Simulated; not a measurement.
**C₂H₃GeN: density, localisation and related maps**

Input file:

```
crystal:
  periodic: [false, false, false]
  atoms:
    - {symbol: C, position_ang: [1.935533, -0.174346, -0.487604]}
    - {symbol: C, position_ang: [-0.742347, -0.075873, 0.603020]}
    - {symbol: Ge, position_ang: [1.065050, 0.524214, 1.151314]}
    - {symbol: N, position_ang: [2.538429, -0.546377, -1.411284]}
    - {symbol: H, position_ang: [-0.740482, -1.168307, 0.446312]}
    - {symbol: H, position_ang: [-1.010324, 0.378220, -0.366331]}
    - {symbol: H, position_ang: [-1.500239, 0.185998, 1.354372]}
basis:
  gaussian: {orbitals: def2-TZVPD}
total_charge: 0
hamiltonian: {xc: pbe0}
output: {forces: true, orbitals: {seedname: orbitals}}
```

Launched as:

```sh
dft run input.yaml --threads 2 --pin off --max-ram 4350MiB --events-out events.jsonl --progress --plain --runs-dir runs
```

Geometry: PBE0-D3(BJ)/def2-SVP.

All numbers below come from isolated molecule in a Gaussian basis; Kohn-Sham density functional theory, functional PBE0.

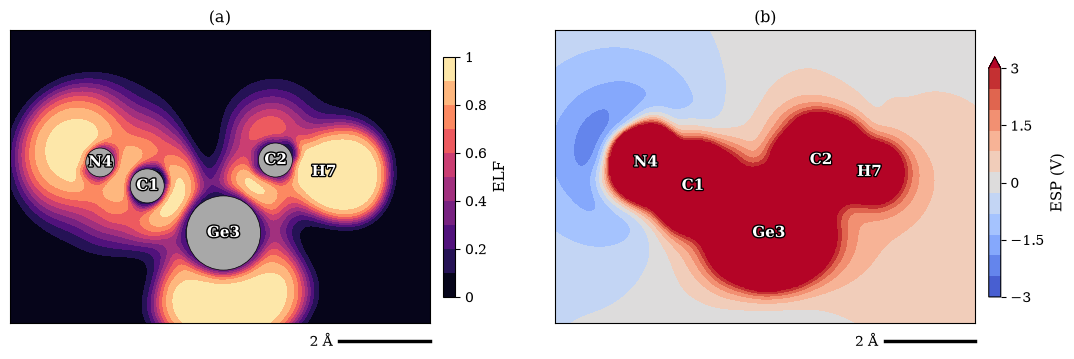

Figure 1. (a) ELF; (b) electrostatic potential on the plane of atoms Ge3, C2 and H7. Grey discs cover the atomic cores in the ELF map.

Question: Interpret the plot.

Answer:
- Atoms in the plane: C, Ge, N and H.
- C–N (1.16 Å): the ELF peaks at about 0.85 between the atoms (a short, multiple covalent bond).
- C–Ge (1.98 Å): the ELF peaks at about 0.90 in the valence shell of C, 0.7 Å from its nucleus, and is about 0.70 at the midpoint.
- C–H (1.10 Å): the ELF climbs to about 1 towards the hydrogen, as it does in any bond to H: an ordinary covalent bond to hydrogen.
- The ELF also peaks beside N4, away from the bonds: lone-pair regions.
- In this plane, outside the dense part of the molecule, the potential is most negative (−2.2 V) near N4.

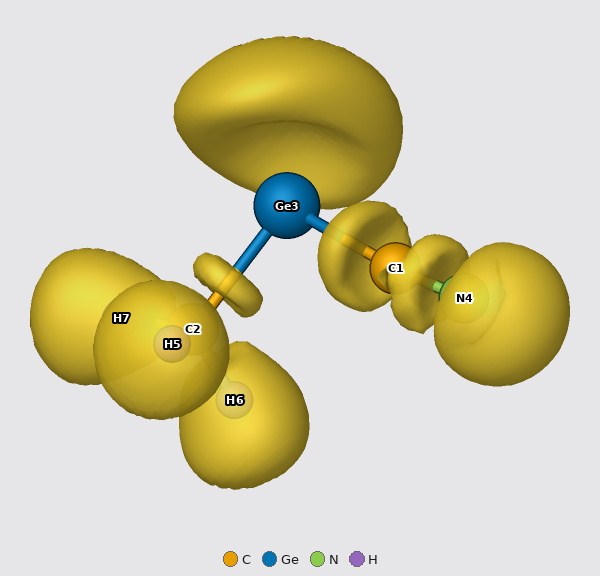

Figure 2. Isosurface of the electron localisation function at 0.8 (yellow), seen at a tilt. Core shells and regions of very low density are left out.

Question: Where are the electrons localised?

Answer: At this value the surface marks out one region between bonded C–N atoms (shared pairs), three regions around hydrogen nuclei, two lobes of the valence shell of C pointing towards Ge (polar bonds), one lobe on Ge, pointing away from the bonds (lone pairs) and one lobe on N, pointing away from the bonds (lone pairs).

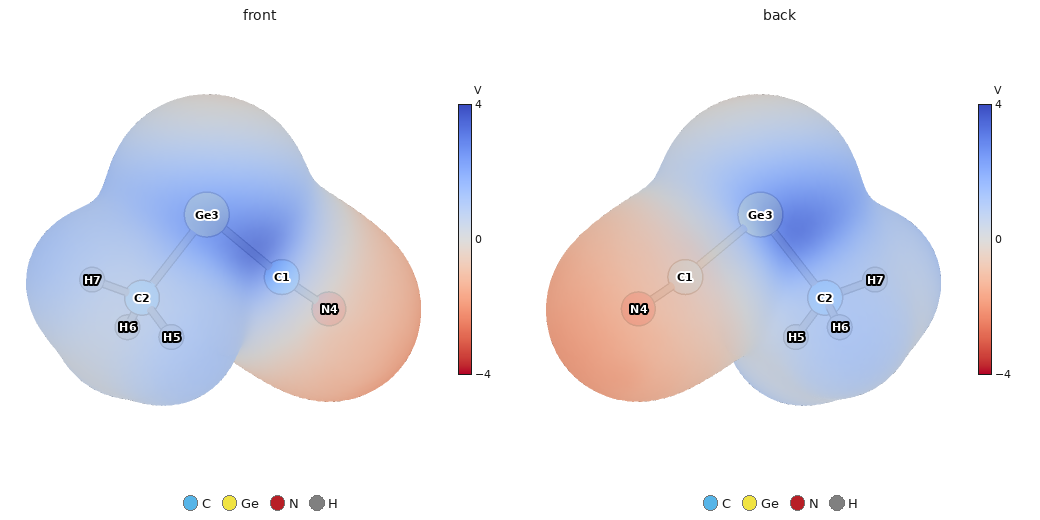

Figure 3. The molecular electrostatic potential painted on the density surface at 0.002 e/bohr³, seen from the front and from behind; red is negative and blue positive.

Question: Which sites attract a positive test charge, and which a negative one?

Answer: A positive charge is drawn to the negative regions and a negative charge to the positive ones. The most negative region (about −1.8 V) lies over N4, the most positive (about +3.0 V) over Ge3. N4 is a likely acceptor of a hydrogen bond.

Time and hardware: the run behind this (7 atoms in its input) took 3.9 s of wall time on 2 threads of Arm Neoverse V2. The host was shared with other jobs. The program was a development build.
